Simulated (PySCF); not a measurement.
**Run report: C₆H₅ClS, NMR shielding calculation**

System: C₆H₅ClS.
Method: GIAO PBE0/pcSseg-1 NMR shielding, non-relativistic, gas phase (PySCF 2.14.0).

The geometry comes from this level: GFN2-xTB, coordinate held. Figures and captions count atoms from 1; the log counts them from 0 in places.

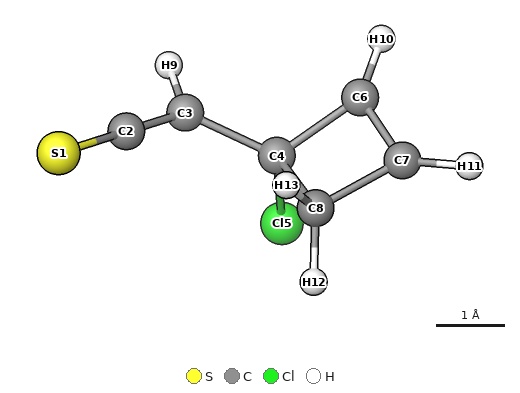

Figure 1. The structure as given in the input (ball-and-stick view, seen at a tilt; atoms are numbered from 1 in the order of the input). Bond lengths as drawn: C–C 1.30 to 1.57 Å, C–Cl 1.80 Å, C–H 1.07 to 1.09 Å and C–S 1.56 Å.

## Input file
```
{"job": {"kind": "nmr", "xc": "PBE0", "basis": "pcSseg-1", "every": 1, "pop": false}, "charge": 0, "multiplicity": 1}
S      2.868708    -0.526140    -2.140286
C      1.830207     0.347101    -1.379129
C      0.929077     1.039805    -0.751422
C      0.049236     0.482836     0.320716
Cl     0.453617     1.286319     1.876880
C     -1.441160     0.433070     0.103128
C     -1.535577    -0.767563     0.676838
C     -0.071515    -1.071982     0.493304
H      0.799765     2.090558    -0.968726
H     -2.135708     1.217547    -0.133140
H     -2.358407    -1.410920     0.929447
H      0.477258    -1.508812     1.327827
H      0.149483    -1.609678    -0.423654
```

The first line tells a small driver script what to run in PySCF; the rest is the geometry in Å.

Hardware: 1 CPU thread, shared host.

Run as:
```bash
OMP_NUM_THREADS=1 python <driver script> task.json out
```

## Output
```
coarse grid: 12864 points
cycle   1  E = -1089.1941945396  dE =  1.369e+00  |g| = 3.797e-01  |ddm| = 3.702e+00
cycle   2  E = -1089.1856304648  dE =  8.564e-03  |g| = 4.510e-01  |ddm| = 7.885e-01
cycle   3  E = -1089.2312830346  dE = -4.565e-02  |g| = 8.470e-02  |ddm| = 4.054e-01
cycle   4  E = -1089.2324947337  dE = -1.212e-03  |g| = 5.206e-02  |ddm| = 1.315e-01
cycle   5  E = -1089.2332148528  dE = -7.201e-04  |g| = 1.468e-02  |ddm| = 6.397e-02
cycle   6  E = -1089.2332735775  dE = -5.872e-05  |g| = 4.128e-03  |ddm| = 1.960e-02
cycle   7  E = -1089.2332769697  dE = -3.392e-06  |g| = 2.013e-03  |ddm| = 5.607e-03
final grid: 117600 points
cycle   8  E = -1089.2843885394  dE = -2.492e-05  |g| = 9.773e-03  |ddm| = 3.784e-02
cycle   9  E = -1089.2843290927  dE =  5.945e-05  |g| = 1.735e-02  |ddm| = 2.500e-02
cycle  10  E = -1089.2844107143  dE = -8.162e-05  |g| = 2.716e-03  |ddm| = 1.846e-02
cycle  11  E = -1089.2844126814  dE = -1.967e-06  |g| = 5.804e-04  |ddm| = 3.152e-03
cycle  12  E = -1089.2844127472  dE = -6.578e-08  |g| = 2.394e-04  |ddm| = 7.125e-04
cycle  13  E = -1089.2844127620  dE = -1.482e-08  |g| = 4.401e-05  |ddm| = 2.734e-04
cycle  14  E = -1089.2844127624  dE = -4.284e-10  |g| = 1.785e-05  |ddm| = 6.731e-05
```

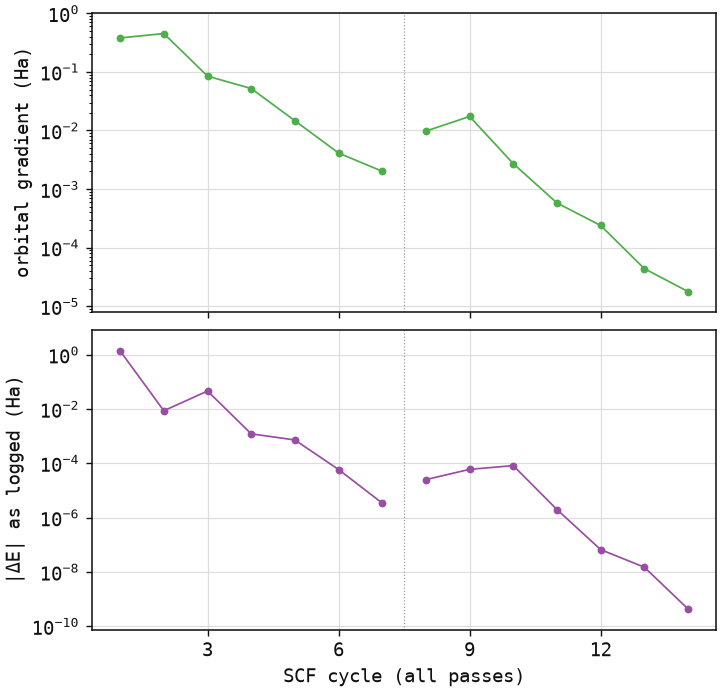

Figure 2. Convergence of the self-consistent field: orbital gradient and size of the energy change against the SCF cycle. The dotted line marks the change from a coarse to the final integration grid. The first 7 cycles use a coarse grid, the final grid takes over at cycle 8, and the field converges after 14 cycles in all.

```
converged SCF energy = -1089.2844127624

GIAO shielding tensors (ppm)
atom      isotropic    diamagn.    paramagn.     s11        s22        s33       span
  0 S       94.582    1056.832    -962.251   -369.393     50.134    603.004    972.397
  1 C      -85.327     264.388    -349.715   -187.331    -48.869    -19.781    167.550
  2 C      109.741     253.951    -144.210     22.053    132.296    174.875    152.822
  3 C      113.581     243.381    -129.800     89.947    101.699    149.098     59.151
  4 Cl     594.254    1146.464    -552.210    168.217    558.955   1055.591    887.374
  5 C       30.097     252.944    -222.847    -77.503     30.467    137.328    214.832
  6 C       31.761     255.423    -223.662    -88.060     26.959    156.384    244.444
  7 C      137.519     244.822    -107.303    109.047    144.484    159.026     49.979
  8 H       26.262      28.157      -1.895     23.712     24.679     30.395      6.682
  9 H       25.135      31.574      -6.439     24.569     24.842     25.995      1.426
 10 H       24.898      31.284      -6.385     23.498     24.317     26.880      3.382
 11 H       28.799      29.261      -0.462     25.742     27.487     33.167      7.425
 12 H       28.412      30.056      -1.643     25.224     27.941     32.072      6.848
```

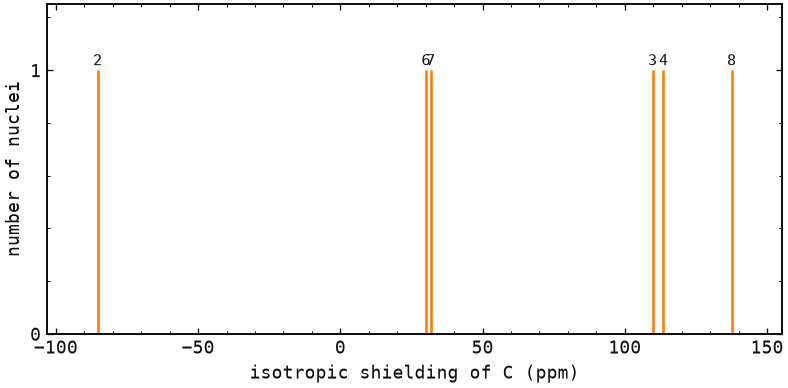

Figure 3. Isotropic shieldings of the carbon nuclei in this fixed geometry, labelled by atom number; shielding grows to the right, so chemical shift grows to the left. The least shielded is C2 (−85.3 ppm), the most shielded C8 (137.5 ppm).

## Results in brief

```json
{"quantity": "outcome", "value": "converged"}
{"quantity": "total energy", "value": "−1089.284413 hartree"}
{"quantity": "HOMO", "value": "−6.62 eV"}
{"quantity": "LUMO", "value": "−2.41 eV"}
{"quantity": "dipole moment", "value": "1.93 D"}
{"quantity": "isotropic shielding, S", "value": "94.6 ppm"}
{"quantity": "isotropic shielding, C", "value": "−85.3 to 137.5 ppm"}
{"quantity": "isotropic shielding, Cl", "value": "594.3 ppm"}
{"quantity": "isotropic shielding, H", "value": "24.9 to 28.8 ppm"}
{"quantity": "wall time", "value": "19 s"}
{"quantity": "peak memory", "value": "0.81 GiB"}
```

Hardware: one thread of AMD EPYC 7R13. The machine was shared with other jobs.
